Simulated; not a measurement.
**ScB2: single-point calculation**

System: ScB2 (P6/mmm, 3 atoms in the cell).
Method: DFT r2SCAN, scalar-relativistic, plane waves, PAW, no spin polarisation.

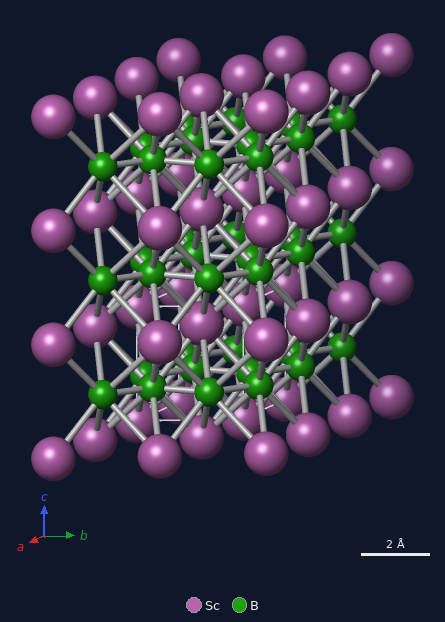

Fig. 1: The structure (ball-and-stick view of the cell of the calculation, repeated 3 × 2 × 3, seen slightly off an axis). Near neighbours in the crystal (not all of them lie inside the picture): Sc has 12 B at 2.52 Å; B has 3 B at 1.84 Å and 6 Sc at 2.52 Å.

Summary

| quantity | value |
| --- | --- |
| outcome | converged |
| space group (tolerance 0.01 Å) | P6/mmm (191) |
| electrons treated | 17 |
| free energy | −2456.4004 eV |
| Fermi energy | 12.184 eV |
| gap on the k-point mesh | none (metallic) |
| pressure | −1.36 GPa |
| largest force (length of the vector) | under 0.001 eV/Å |
| hardware | 4 threads of Arm Neoverse V2, 24 GiB of memory available, shared host |
| wall time | 2.3 s (CPU time 6.5 s) |
| peak memory | 0.42 GiB |

The input
```yaml
crystal:
  lattice:
    - [3.1832937021, 0.0, 0.0]
    - [-1.5916468511, 2.7568132137, 0.0]
    - [0.0, 0.0, 3.4467496567]
  atoms:
    - { symbol: Sc, position: [0.0, 0.0, 0.0] }
    - { symbol: B, position: [0.3333333333, 0.6666666667, 0.5] }
    - { symbol: B, position: [0.6666666667, 0.3333333333, 0.5] }
basis:
  ecutwfc: 500
  ecutrho_ratio: 4
kpoints:
  mp_grid: { grid: [12, 12, 10] }
hamiltonian:
  xc: r2scan
scf:
  occupations: { method: gaussian, width: 0.05 }
output:
  forces: true
  stress: true
  eigenvalues: true
```

Command:
```bash
dft run input.yaml --threads 4 --pin off --max-ram 9216MiB --backend cpu --events-out ev --progress --plain --runs-dir out
```

The program's output
```
Engine: dft, aarch64-unknown-linux-gnu
Pseudopotentials: kind: paw
Pseudopotential: Sc, paw, valence charge 11, recommended cutoff 500 eV (meta_gga), Sc.paw
Pseudopotential: B, paw, valence charge 3, recommended cutoff 500 eV (meta_gga), B.paw
Functional definition: r2SCAN
  parameter k0 = 0.174
  parameter k1 = 0.065
  parameter a1 = 4.9479
  exchange = r2scan_x(k0 = k0, k1 = k1, a1 = a1)
  correlation = r2scan_c
Crystal: 3 atoms, lattice volume = 30.248 Å³
Basis set: ecut = 500 eV, 775 PW (Γ), exchange–correlation on 96×96×108 points (64 copies of the dense FFT grid, shifted against one another)
Bands: 13, of which v1, the nominal top of the filled ones, is band 9 counted from 1 (8 counted from 0)
Symmetry: 24 space group operations
Space group: P6/mmm (ITA 191), of the structure as read, at distance tolerance 3.1e-5 Å
k-points: 114 of 1440
Non-local potential: Sc, projectors of the file, l = 0: 3, l = 1: 2, l = 2: 3, l = 3: 1
Non-local potential: B, projectors of the file, l = 0: 2, l = 1: 2, l = 2: 1
PAW form: soft (Blöchl's): semilocal exchange-correlation on the pseudo side does not see the compensation charge
PAW frozen core: Sc, regenerated for the run's functional (the file was generated under x = pbe(κ = 0.804, μ = 0.2195149727645171), c = pbe(β = 0.06672455060314922))
PAW frozen core: B, regenerated for the run's functional (the file was generated under x = pbe(κ = 0.804, μ = 0.2195149727645171), c = pbe(β = 0.06672455060314922))
PAW one-centre angular grid: Sc, 590 points (default); XC on 160 Gauss nodes
PAW one-centre angular grid: B, 302 points (default); XC on 160 Gauss nodes
Initial density: superposition of atomic densities (neutral atoms: chi_scale 0, normalization atom), corrected by the library's trained network
Initial wavefunctions: pseudopotential atomic-orbital guess
Functional: x = r2scan, c = r2scan; τ floored in thin density (d = 2e-4 eV/Å³)
SCF iter   1: F=—  HF=-2456.323951 eV  |F-HF|=—  |Δ(HF+E_count)|=         —  Δρ=1.01e-2  dr2=3.59e-2  dr2_τ=2.29e-1  ethr=1.77e-3  ⟨swp⟩=4.4  Hψ=7023  notcnv=0
preconditioner: auto → none  [insulator: Δε(μ)=0.056 eV  Ē_g=9.072 eV  σ=0.050 eV  W_gap=0.57  n_scr=8 (ndim 8)  ℏωp=20.3 eV  f_vac=0.000  D(μ)=0.65/eV (n_scr^D=2)  ε∞_Penn≈6.0]
SCF iter   2: F=—  HF=-2456.400854 eV  |F-HF|=—  |Δ(HF+E_count)|=   7.69e-2  Δρ=4.80e-3  dr2=6.63e-3  dr2_τ=1.07e-3  ethr=2.11e-4  ⟨swp⟩=2.1  Hψ=3666  notcnv=0  defer=49
SCF iter   3: F=—  HF=-2456.399848 eV  |F-HF|=—  |Δ(HF+E_count)|=   1.01e-3  Δρ=2.57e-3  dr2=9.70e-4  dr2_τ=4.72e-5  ethr=3.90e-5  ⟨swp⟩=2.2  Hψ=2412  notcnv=0  defer=49
SCF iter   4: F=—  HF=-2456.400445 eV  |F-HF|=—  |Δ(HF+E_count)|=   5.97e-4  Δρ=4.18e-4  dr2=9.63e-5  dr2_τ=8.12e-6  ethr=5.71e-6  ⟨swp⟩=2.0  Hψ=1946  notcnv=0  defer=49
SCF iter   5: F=—  HF=-2456.400419 eV  |F-HF|=—  |Δ(HF+E_count)|=   2.62e-5  Δρ=1.57e-4  dr2=1.12e-5  dr2_τ=1.34e-7  ethr=5.66e-7  ⟨swp⟩=2.6  Hψ=1873  notcnv=0  defer=49
SCF iter   6: F=-2456.400419 eV  HF=-2456.400419 eV  |F-HF|=1.33e-8  |Δ(HF+E_count)|=   8.02e-7  Δρ=1.20e-5  dr2=1.70e-8  dr2_τ=2.58e-9  ethr=5.88e-10  ⟨swp⟩=4.9  Hψ=6377  notcnv=0
SCF 1 converged in 6 iterations: F = -2456.400419 eV  dr2 = 1.70e-8
  greatest PAW one-centre occupation: 1.000 electrons in one spin orbital (limit 2), on the Sc atom at site 0 (counted from 0), in its partial waves of l = 1
```

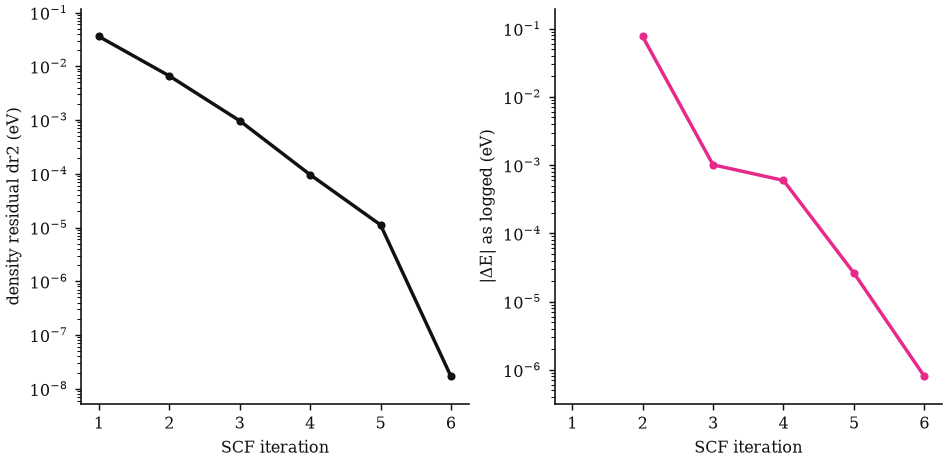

Fig. 2: Convergence of the self-consistent field: density residual dr2 and size of the energy change against the SCF iteration. The residual falls at every step.

```
SCF converged after 6 iterations
Free energy (F): -2456.400419 eV
Harris-Foulkes:  -2456.400419 eV  (|F-HF|=1.33e-8)
Internal energy: -2456.399392 eV  (E = F + TS)
E sigma→0 (E₀):  -2456.399905 eV
Entropy (-TS):   -0.001026 eV (-0.342 meV/atom)
Fermi energy:    12.184237 eV
--- Per-component energies (eV) ---
  E_band       = -104.931360
  E_kinetic    = 361.288139
  E_local      = -733.224151  (includes V_loc(G=0)·N_el)
  E_nonlocal   = 102.099825
  E_hartree    = 252.811229
  E_xc         = -165.250807
  E_vxc        = -227.003699  (∫ρ·V_xc dr)
  E_paw        = -1123.915996  (= ΣΔE_a)
  E_vpaw       = -126.825384  (= ΣTr[D̂ρ^β])
  E_aug_tail   = 0.000001  (compensation charges beyond the density's cutoff)
  E_vtau       = 13.109663  (kinetic-family band-sum trace: ∫τ·v_τ [+ j·A + Jᵃ·Aᵃ] dr)
  E_ewald      = -1149.932256
  E_core_change = -0.275376  (= ΣΔE_core)
  E_smearing   = -0.001026  (= −TS)
  E_closure    = 0.000000  (closes the sum)
  Σ components = -2456.400419   (vs F -2456.400419, Δ=0.00e0)
--- Forces (eV/Å), atoms counted from 1 ---
  atom   1  Sc    -0.00000000    -0.00000000     0.00000000
  atom   2  B      0.00000000     0.00000000    -0.00000000
  atom   3  B     -0.00000000    -0.00000000     0.00000000
  max |Σ_I F_I| component: 1.11e-16 eV/Å
--- Stress (GPa, compression-positive) ---
       -5.638407      -0.000000       0.000000
        0.000000      -5.638407       0.000000
        0.000000       0.000000       7.193912
  P = ⅓ Tr σ = -1.3610 GPa (-13.610 kbar)
--- Band table (eV; the first three rows and the last of 114) ---
  k-point 0: bands = ["-38.2684", "-16.0068", "-15.7212", "-15.7212", "-0.2875", "10.6229", "10.9744", "10.9744", "11.9827", "16.4328", "16.4328", "17.4701", "17.4701"]
  k-point 1: bands = ["-38.2670", "-16.0281", "-15.7196", "-15.7196", "-0.1676", "9.7671", "11.0652", "11.0652", "12.7699", "15.9515", "15.9515", "17.2423", "17.2423"]
  k-point 2: bands = ["-38.2636", "-16.0832", "-15.7154", "-15.7154", "0.1700", "8.4853", "11.3296", "11.3296", "13.8780", "15.1771", "15.1771", "16.6400", "16.6400"]
  k-point 113: bands = ["-38.1867", "-16.0798", "-16.0124", "-16.0124", "4.4455", "4.4455", "7.7324", "10.3835", "10.3835", "17.0693", "18.3075", "18.3075", "18.6758"]
```
